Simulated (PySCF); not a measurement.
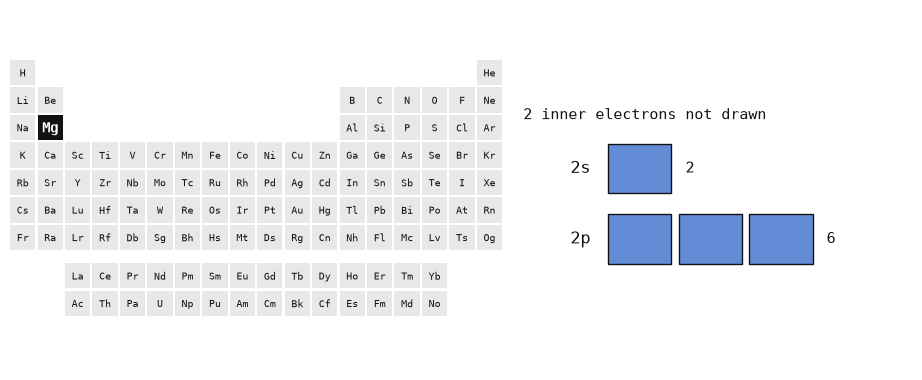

**Figure 1.** Left, the place of magnesium in the periodic table; right, the outer shells of the nominal configuration: a box for each of the 2l + 1 orbitals, shaded by the share of the shell that is filled, with the electron count at the right.

Run report: Mg²⁺, atomic calculation

System: Mg²⁺, configuration 1s2 2s2 2p6, multiplicity 1.
Method: unrestricted PBE0, aug-cc-pVDZ-DK, non-relativistic, point nucleus (PySCF).

**Input file**
```python
from pyscf import gto, scf, dft, mp, cc
import basis_set_exchange as bse
mol = gto.M(atom="Mg 0 0 0", charge=2, spin=0, symmetry="D2h",
            basis=gto.basis.parse(bse.get_basis("aug-cc-pVDZ-DK", elements=["Mg"], fmt="nwchem", header=False)))
mf = dft.UKS(mol, xc="PBE0")
mf.irrep_nelec = {'Ag': (2, 2), 'B1u': (1, 1), 'B2u': (1, 1), 'B3u': (1, 1)}
mf.kernel()
```

The script is an equivalent of what the driver set up; the driver started from orbitals of its own, so the log can be shorter than this script's would be, and it computed the properties (radii, ⟨L²⟩, response) afterwards. It held the occupations shell by shell, which the script's counts by irreducible representation don't always enforce.

Hardware: 1 thread of Arm Neoverse V2, 108 GiB of memory available, shared host.

The run was one of a batch that the task file lists, launched with:
```bash
OMP_NUM_THREADS=1 python <driver script> TASK.json OUT
```

**Log (extracts)**
```
damping factor = 0
level_shift factor = 0
DIIS = <class 'pyscf.scf.diis.CDIIS'>
diis_start_cycle = 1
diis_space = 10
diis_damp = 0
SCF conv_tol = 1e-09
SCF conv_tol_grad = None
number electrons alpha = 5  beta = 5
XC functionals = PBE0
    C. Adamo and V. Barone.,  J. Chem. Phys. 110, 6158 (1999)
    M. Ernzerhof and G. E. Scuseria.,  J. Chem. Phys. 110, 5029 (1999)
cycle= 1 E= -199.077758273527  delta_E= -0.000681  |g|= 0.00378  |ddm|= 0.0883
cycle= 2 E= -199.077763672701  delta_E= -5.4e-06  |g|= 0.000365  |ddm|= 0.00846
cycle= 3 E= -199.077763721444  delta_E= -4.87e-08  |g|= 2.73e-06  |ddm|= 0.000738
cycle= 4 E= -199.077763721447  delta_E= -2.67e-12  |g|= 2.42e-07  |ddm|= 5.9e-06
converged SCF energy = -199.077763721447  <S^2> = -7.9936058e-15  2S+1 = 1
```

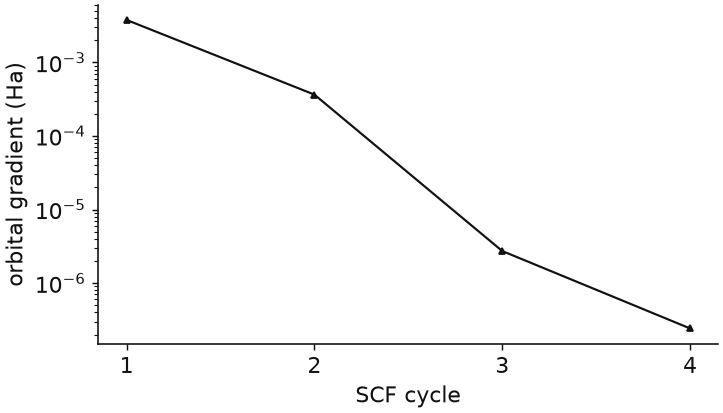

**Figure 2.** Convergence: orbital gradient against the SCF cycle. The residual falls at every step. It goes from 0.0038 to 2.4×10⁻⁷ in 4 steps.

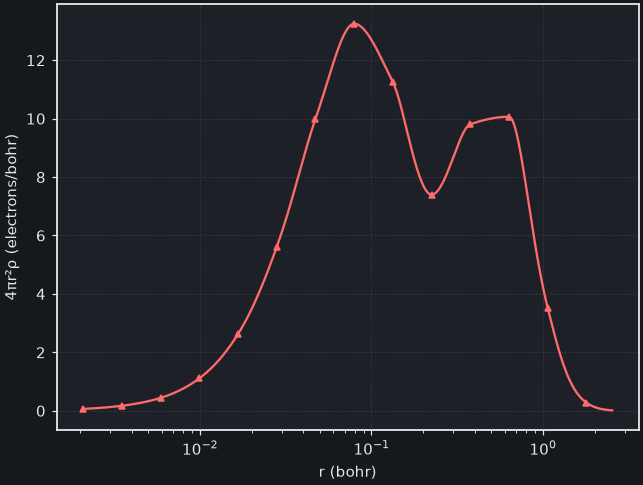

**Figure 3.** Spherically averaged radial density 4πr²ρ of the mean field; markers are the stored points, which are sparse, and the line is a monotone interpolation between them. The largest stored value is 13.2 electrons/bohr at r = 0.079 bohr. Root-mean-square radii of the shells: 1s 0.151, 2s 0.758, 2p 0.773 bohr.

**Outcome**

| quantity | value |
| --- | --- |
| outcome | converged |
| total energy | −199.077764 hartree |
| kinetic energy | 200.741377 hartree |
| SCF iterations | 4 |

**What is odd here**

This input holds a deliberate oddity: basis contracted for another Hamiltonian. The program ran to the end. Its numbers are those of this setting; this run alone doesn't show how far the oddity moves them.

The PySCF run behind this needed 0.11 s of wall time on one thread of Arm Neoverse V2. The machine was shared with other jobs. Work shared with other runs, such as the integrals, isn't counted.
